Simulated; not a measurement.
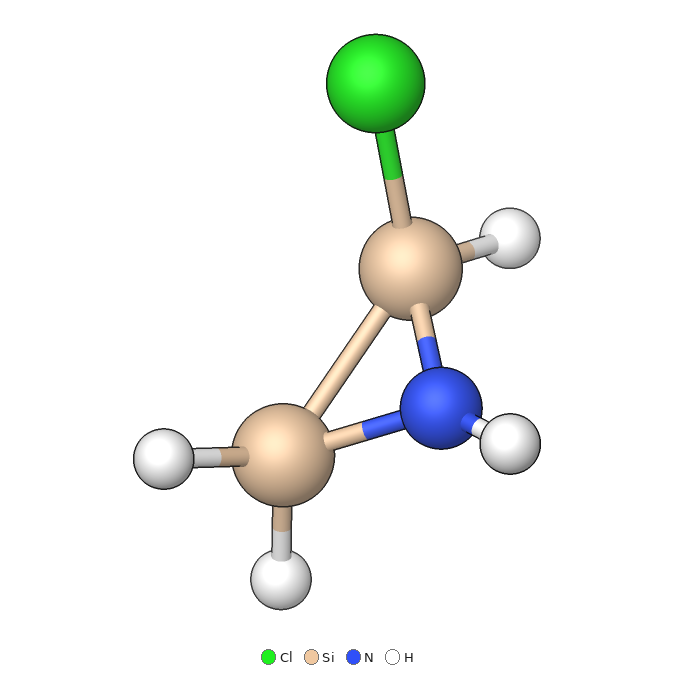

The structure as it stands in the input.

The calculation was set up as follows.

```yaml
crystal:
  periodic: [false, false, false]
  atoms:
    - {symbol: Cl, position_ang: [-1.363678, 2.317025, 0.743762]}
    - {symbol: Si, position_ang: [-0.245521, 1.013417, -0.388457]}
    - {symbol: N, position_ang: [0.863700, 0.006763, 0.436045]}
    - {symbol: Si, position_ang: [-0.268486, -1.193926, -0.122955]}
    - {symbol: H, position_ang: [0.254426, 1.814141, -1.527763]}
    - {symbol: H, position_ang: [1.700941, 0.060548, 0.991986]}
    - {symbol: H, position_ang: [0.241331, -2.195767, -1.096110]}
    - {symbol: H, position_ang: [-1.090612, -1.879101, 0.907792]}
basis:
  gaussian: {orbitals: def2-SVP}
hamiltonian: {xc: {name: PBE}}
md: {timestep: 0.5 fs, n_steps: 50, ensemble: nvt_nose_hoover, temperature: 300, initial_velocities: maxwell_boltzmann, seed: 23}
```

It was started with:

```sh
dft run in.yaml --threads 2 --pin off --events-out ev --progress --plain --max-ram 4352MiB
```

What the program printed (its end):

```
mean field -29808.83322894 eV, -1095.4544160106 hartree, gradient 1.9e-5 eV, S^2 0.000000; 1 other end points of the search recorded, 0 dependent functions left out
the calculation of the forces begins
reference -29808.83326441 eV, -1095.4544173143 hartree; 28, 28 occupied and 60, 60 virtual orbitals, 991 factors
md step    50: t =    25.00 fs  T =   215.3 K  F+E_penalty+E_count = -29808.83322894 eV  E_kin = 0.167014 eV  conserved = -29808.66862442 eV  (29 SCF iters)
Total energy: -29808.83326441 eV, -1095.4544173143 hartree
Atom 0 at    -1.409574     2.399263     0.724528 Å, force     0.225523    -0.174988     0.101523 eV/Å
Atom 1 at    -0.245876     0.994660    -0.317271 Å, force     0.146227     0.124532    -0.282863 eV/Å
Atom 2 at     0.957914    -0.050691     0.441069 Å, force     0.373560     0.235207    -0.226904 eV/Å
Atom 3 at    -0.264744    -1.242085    -0.146532 Å, force     0.378378    -0.105333    -0.358670 eV/Å
Atom 4 at     0.199585     1.750218    -1.558283 Å, force    -0.051416    -0.156878     0.266349 eV/Å
Atom 5 at     1.993703     0.012149     0.618393 Å, force    -1.112120    -0.201580    -0.009763 eV/Å
Atom 6 at     0.136334    -2.106442    -1.359001 Å, force    -0.098267     0.225966     0.478158 eV/Å
Atom 7 at    -1.013005    -2.085507     0.854940 Å, force     0.138115     0.053075     0.032169 eV/Å
Dipole moment:     0.314002    -0.214730    -0.096577 e Å
```

Self-consistency was reached.

Timing: the calculation behind this (8 atoms in its input) took 56 s on 2 threads of Arm Neoverse V2. The host was shared, so the time is rough. The program was a development build.
